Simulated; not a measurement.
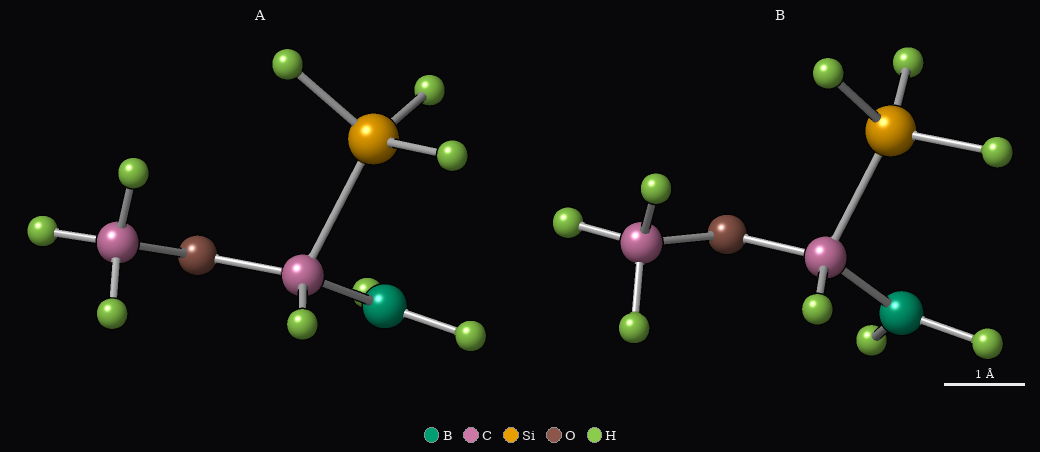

Two geometries of C2H9BOSi, drawn at one scale. One is the start of a relaxation, the other its converged end. A ball-and-stick model, seen at a tilt.

Level of theory: RKS PBE0/6-31G. (no spin polarisation; force threshold 0.015 eV/Å; at most 40 steps)

**Which geometry has the lower energy?**

Structure A is the relaxed one. The run was meant to prepare an end point of a later path (torsion) calculation, from a guessed geometry; whether the relaxed structure still is that end point isn't judged here. After 14 geometry steps the energy has fallen by 49.3 kJ/mol. The largest force component goes from 2.6 to 0.0065 eV/Å. The atom that moves furthest after the best rigid fit is an H atom (0.66 Å). Largest moves by element: H 0.66 Å, O 0.29 Å, C 0.24 Å, B 0.17 Å, Si 0.11 Å. Some distances before and after: C–Si 1.849 → 2.000 Å, C–O 1.373 → 1.439 Å, C–H 1.154 → 1.101 Å, C–O 1.394 → 1.439 Å. Among the angles between lasting bonds that change: B–C–Si 106.1° → 95.5°, B–C–H 109.1° → 115.9°, H–Si–H 105.9° → 110.1°. Among other motions, groups turn about C–Si by about 30°.

Timing: the PBE0/6-31G relaxation behind this (14 atoms in its input) took 2.2 min on one thread (processor not recorded). The command was `dft run input.yaml --threads 1 --pin off --max-ram 2048MiB --backend cpu --events-out ev --progress --plain --runs-dir out`. The program was a development build.
